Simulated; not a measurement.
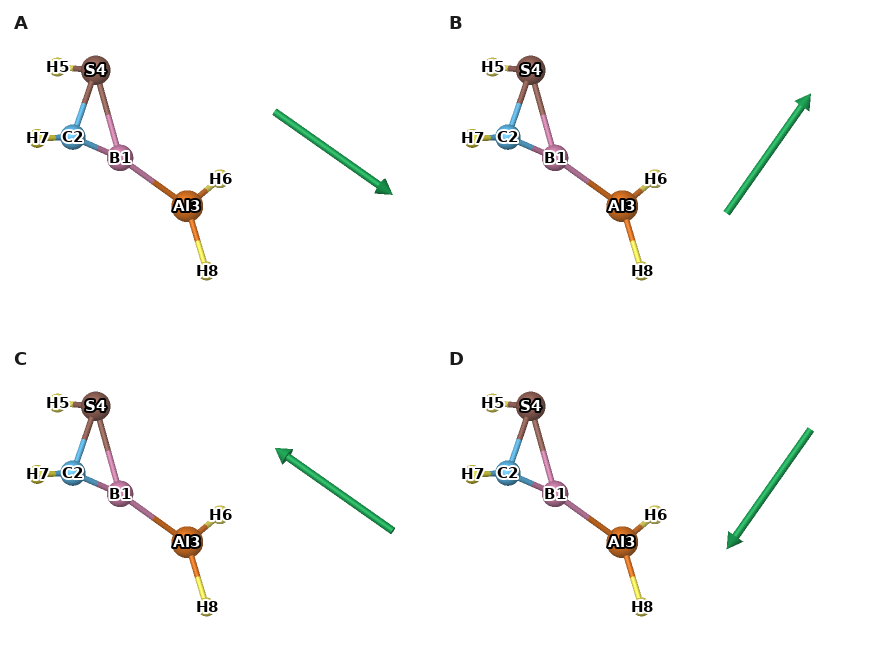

The same molecule four times, each with an arrow. The computed structure is the end point of a PBE0-D4/def2-TZVP optimisation. No frequency run is at hand to confirm it as a minimum. Method: RKS PBE0-D4/def2-TZVP.

### Which arrow points along the dipole moment, from the negative to the positive end?

C. The dipole moment is 1.47 D; it points from the side of H8 to the side of H5 (the outermost atoms at the two ends).

Timing: the PBE0-D4/def2-TZVP run behind this (8 atoms in its input) needed 2.1 min of wall time on 2 threads of Arm Neoverse V2. The host was shared with other jobs. The program was a development build.
